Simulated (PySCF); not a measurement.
# C₃H₉NSi: one change and its effect

System: C₃H₉NSi.
Method of run A: TDDFT HF/def2-SVPD, vertical, gas phase, core orbitals frozen in the response (PySCF 2.14.0).

The geometry comes from this level: PBE0-D3(BJ)/def2-SVP. Text and figures count atoms from 1; the logs count them from 0 in places.

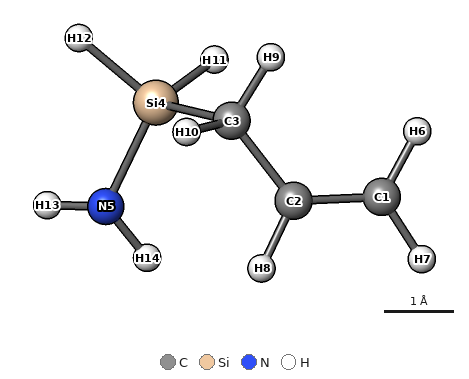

The structure as given in the input (ball-and-stick view, seen at a tilt; atoms are numbered from 1 in the order of the input). Bond lengths as drawn: C–C 1.34 to 1.49 Å, C–H 1.09 to 1.10 Å, C–Si 1.89 Å, H–N 1.01 to 1.02 Å, H–Si 1.50 Å and N–Si 1.74 Å.

Input, run A:
```
{"job": {"kind": "uv", "xc": "HF", "basis": "def2-SVPD", "ip": true}, "charge": 0, "multiplicity": 1}
C      2.059506    -0.025193     1.055515
C      1.193844     0.546557     0.213164
C      0.546872    -0.110565    -0.960282
Si    -1.218118    -0.637281    -0.531303
N     -2.043710     0.706015     0.195515
H      2.403089    -1.055012     0.912969
H      2.460208     0.518209     1.914914
H      0.883228     1.581721     0.406052
H      1.106579    -1.005616    -1.278896
H      0.493046     0.581054    -1.817472
H     -1.113416    -1.867137     0.326449
H     -1.992903    -0.998815    -1.759262
H     -3.057651     0.713827     0.170951
H     -1.718159     1.040370     1.097005
```

The first line tells a small driver script what to run in PySCF; the rest is the geometry in Å.

Command:
```bash
OMP_NUM_THREADS=1 python <driver script> task.json out
```

Hardware: 1 CPU thread, shared host.

Output (run A):
```
final grid: 104896 points
cycle   1  E = -461.9650701668  dE =  4.801e-01  |g| = 3.940e-01  |ddm| = 4.316e+00
cycle   2  E = -462.0201837798  dE = -5.511e-02  |g| = 1.246e-01  |ddm| = 9.128e-01
cycle   3  E = -462.0250566917  dE = -4.873e-03  |g| = 5.958e-02  |ddm| = 3.229e-01
cycle   4  E = -462.0260836901  dE = -1.027e-03  |g| = 7.752e-03  |ddm| = 1.415e-01
cycle   5  E = -462.0261132272  dE = -2.954e-05  |g| = 1.993e-03  |ddm| = 3.434e-02
cycle   6  E = -462.0261162224  dE = -2.995e-06  |g| = 8.197e-04  |ddm| = 1.147e-02
cycle   7  E = -462.0261165450  dE = -3.226e-07  |g| = 2.200e-04  |ddm| = 3.547e-03
cycle   8  E = -462.0261165857  dE = -4.072e-08  |g| = 9.228e-05  |ddm| = 1.157e-03
cycle   9  E = -462.0261165899  dE = -4.144e-09  |g| = 2.967e-05  |ddm| = 2.972e-04
cycle  10  E = -462.0261165906  dE = -7.333e-10  |g| = 1.084e-05  |ddm| = 1.324e-04
converged SCF energy = -462.0261165906

Static polarisability (au): isotropic 69.873, principal 60.413 63.767 85.439

Singlet excitations
state   eV       nm        f      main configurations
  1   7.0732    175.3   0.47351   H->L+4 0.56, H->L 0.23, H->L+5 0.08
  2   7.3789    168.0   0.05361   H->L+2 0.33, H->L 0.22, H->L+1 0.18
  3   7.6291    162.5   0.03391   H-1->L 0.51, H->L+1 0.14, H-1->L+1 0.12
  4   8.1002    153.1   0.01328   H->L+1 0.43, H->L+2 0.14, H->L+3 0.11
  5   8.4872    146.1   0.05053   H->L+3 0.68, H->L+2 0.18
  6   8.7820    141.2   0.00893   H->L+5 0.41, H->L+10 0.15
  7   8.9210    139.0   0.05580   H->L 0.30, H->L+2 0.12, H->L+4 0.12
  8   9.1056    136.2   0.00614   H->L+7 0.19, H-1->L+7 0.14, H-1->L+1 0.10
  9   9.2284    134.4   0.00836   H->L+8 0.12, H-1->L+2 0.10, H->L+5 0.09
 10   9.2853    133.5   0.00923   H-1->L+1 0.14, H-2->L+4 0.09, H-4->L+4 0.08

Triplet excitations (Tamm-Dancoff, eV): 3.6268 6.9743 7.1395 7.9222
Vertical ionisation energy (delta-SCF) = 8.0408 eV
```

Run B used a changed input.

The two runs side by side:

| quantity | run A | run B |
| --- | --- | --- |
| outcome | converged | converged |
| total energy (hartree) | −462.026117 | −463.683691 |
| HOMO (eV) | −9.42 | −8.29 |
| LUMO (eV) | 2.58 | 0.96 |
| dipole moment (D) | 0.82 | 0.81 |
| lowest excitation (eV) | 7.07 | 6.31 |
| SCF iterations | 10 | 12 |
| strongest computed line (eV) | 7.07 | 6.77 |
| basis functions | 176 | 176 |
| wall time (shared host) | 20 s | 2.7 min |

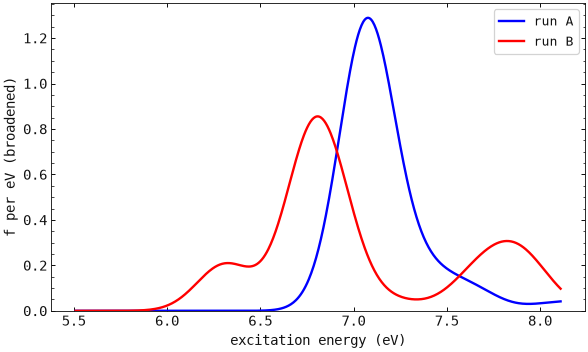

Absorption of the two runs from their computed states, each broadened by a Gaussian of 0.35 eV full width; the range ends where the shorter list of states ends.

Which change of the input explains these differences?

The change (lines with − go, lines with + come):
```diff
-"xc": "HF"
+"xc": "CAM-B3LYP"
```

The total energies belong to different methods, so their difference says nothing on which is more stable or more accurate. The HOMO goes from −9.42 to −8.29 eV. The LUMO goes from 2.58 to 0.96 eV. The lowest excitation goes from 7.07 to 6.31 eV. The strongest computed line goes from 7.07 to 6.77 eV (the strongest in each run, whichever transition that is). The method changes from HF to CAM-B3LYP. The SCF takes 12 iterations against 10.

Output (run B):
```
coarse grid: 11528 points
cycle   1  E = -463.5701083025  dE =  2.838e-01  |g| = 4.295e-01  |ddm| = 5.066e+00
cycle   2  E = -463.5740169486  dE = -3.909e-03  |g| = 4.361e-01  |ddm| = 1.524e+00
cycle   3  E = -463.6161751774  dE = -4.216e-02  |g| = 4.710e-02  |ddm| = 6.721e-01
cycle   4  E = -463.6166225308  dE = -4.474e-04  |g| = 2.241e-02  |ddm| = 1.277e-01
cycle   5  E = -463.6167521716  dE = -1.296e-04  |g| = 3.161e-03  |ddm| = 3.852e-02
cycle   6  E = -463.6167550637  dE = -2.892e-06  |g| = 7.896e-04  |ddm| = 1.179e-02
final grid: 104896 points
cycle   7  E = -463.6836882273  dE = -2.029e-05  |g| = 2.985e-03  |ddm| = 5.375e-02
cycle   8  E = -463.6836883082  dE = -8.093e-08  |g| = 3.113e-03  |ddm| = 9.721e-03
cycle   9  E = -463.6836904799  dE = -2.172e-06  |g| = 2.667e-04  |ddm| = 4.293e-03
cycle  10  E = -463.6836904949  dE = -1.506e-08  |g| = 1.429e-04  |ddm| = 6.799e-04
cycle  11  E = -463.6836905004  dE = -5.470e-09  |g| = 1.464e-05  |ddm| = 2.556e-04
cycle  12  E = -463.6836905005  dE = -8.799e-11  |g| = 6.558e-06  |ddm| = 5.213e-05
converged SCF energy = -463.6836905005

Static polarisability (au): isotropic 73.709, principal 63.608 68.019 89.499

Singlet excitations
state   eV       nm        f      main configurations
  1   6.3102    196.5   0.07595   H->L 0.62, H-1->L 0.27
  2   6.7690    183.2   0.22639   H-1->L 0.43, H->L 0.27, H->L+2 0.11
  3   6.8930    179.9   0.11706   H->L+1 0.79, H->L+2 0.09
  4   7.2281    171.5   0.01447   H->L+2 0.74, H-1->L 0.10
  5   7.6195    162.7   0.03003   H-1->L+1 0.42, H->L+4 0.14, H->L+3 0.09
  6   7.7070    160.9   0.01741   H->L+4 0.35, H-1->L+2 0.17, H->L+3 0.10
  7   7.7811    159.3   0.03088   H->L+3 0.43, H-1->L+1 0.15, H-1->L+3 0.13
  8   7.8815    157.3   0.03906   H->L+5 0.60, H-1->L+1 0.09
  9   7.9455    156.0   0.03299   H-1->L+2 0.37, H->L+4 0.30
 10   8.1104    152.9   0.00327   H-2->L 0.25, H-3->L 0.12, H-3->L+1 0.11

Triplet excitations (Tamm-Dancoff, eV): 4.1944 6.0403 6.6758 7.0730
Vertical ionisation energy (delta-SCF) = 9.0696 eV
```

Hardware for the timed runs behind this: one thread of Arm Neoverse N1. The machines were shared with other jobs.
